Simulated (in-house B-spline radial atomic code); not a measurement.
The U³⁵⁺ ion; electrons: [Kr] 4d10 4f11 (high spin). Computed with an in-house B-spline radial code: scalar-relativistic (spin-free one-electron X2C) r2SCAN, spin-polarised, spherical fractional occupations, Fermi nucleus, basis-set limit. Radial functions and radii carry no picture-change correction.

```
Z = 92
electrons = 57.0
configuration = [Kr] 4d10 4f11
hamiltonian = x2c
method = r2scan
spin_polarised = True
nucleus = fermi
rms_radius = 5.8571
mass_number = 238
atomic_mass = 238.050786936
speed_of_light = 137.035999084
```

Wanted: the number of electrons inside radius r (solid) and the radial density 4πr²ρ (dashed).

The count levels off at 57 electrons. Half of them lie within 0.196 bohr, 90 % within 0.431 bohr and 99 % within 0.621 bohr. The radial density has minima at 0.017, 0.075 and 0.22 bohr, where the count stands at 2.0, 11.0 and 30.5; these part the shells that the density resolves.

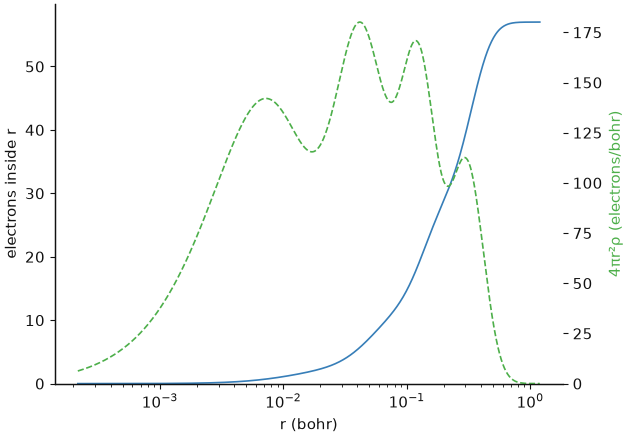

Timing: the calculation behind this took 0.37 s of wall time on one thread (processor not recorded).
